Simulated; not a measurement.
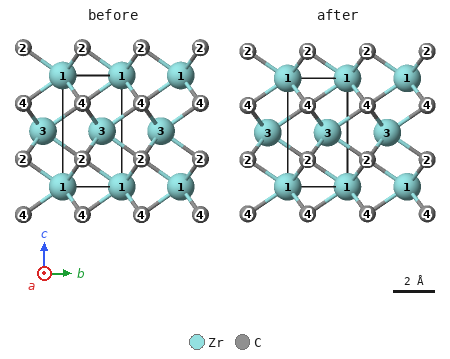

The structure of a crystal of ZrC (a generated structure, set up in P6_3/mmc) before (left) and after (right) a relaxation, at one scale.

Style: ball-and-stick. Shown: the cell of the calculation, repeated 1 × 2 × 1 with one cell outlined, along the a axis.

Method: DFT PBE, scalar-relativistic, plane waves, PAW; settings changed.

The input:
```yaml
crystal:
  lattice:
    - [3.3302707086, 0.0, 0.0]
    - [-1.6651353543, 2.8840990352, 0.0]
    - [0.0, 0.0, 5.435925682]
  atoms:
    - { symbol: Zr, position: [0.0, 0.0, 0.0] }
    - { symbol: C, position: [0.6666666667, 0.3333333333, 0.25] }
    - { symbol: Zr, position: [0.3333333333, 0.6666666667, 0.5] }
    - { symbol: C, position: [0.6666666667, 0.3333333333, 0.75] }
basis:
  ecutwfc: 420
  ecutrho_ratio: 9
kpoints:
  mp_grid: { grid: [12, 12, 9] }
hamiltonian:
  xc: pbe
scf:
  occupations: { method: gaussian, width: 0.1 }
  n_extra_bands: 4
output:
  forces: true
  eigenvalues: true
  stress: true
relax:
  adjacent_minimum: "off"
  f_tol: 0.01
  max_steps: 45
  cell: { stress_tol: 0.05 }
```

Launched with:
```bash
dft run input.yaml --threads 1 --pin off --max-ram 2560MiB --backend cpu --events-out ev --progress --plain --runs-dir out
```

**Summarise the run.**

The energy falls by 7.2 meV per atom in 4 accepted moves (6 points after the start). All forces vanish by symmetry, so only the cell relaxes. The pressure goes from −0.12 to 0.00 GPa. At 2 points the geometry stayed and the basis and grid were re-selected for the new cell (energy shift of 0.1 meV per atom at most each time). The atoms keep their places relative to the cell (all moves are under 0.005 Å). The drawn cell changes as follows: a = b 3.330 → 3.372 Å (+1.3 %), c 5.436 → 5.294 Å (−2.6 %); the volume changes by −0.1 %. Among the contacts that change: Zr1–Zr3 3.329 → 3.286 Å, Zr1–Zr1 3.330 → 3.372 Å. Among the angles between lasting bonds that change: C2–Zr1–C4 70.5° → 68.4°. The space group stays P6_3/mmc (No. 194). Cost: 40 s on 1 thread of Arm Neoverse V1, on a shared host, peak memory 0.44 GiB.
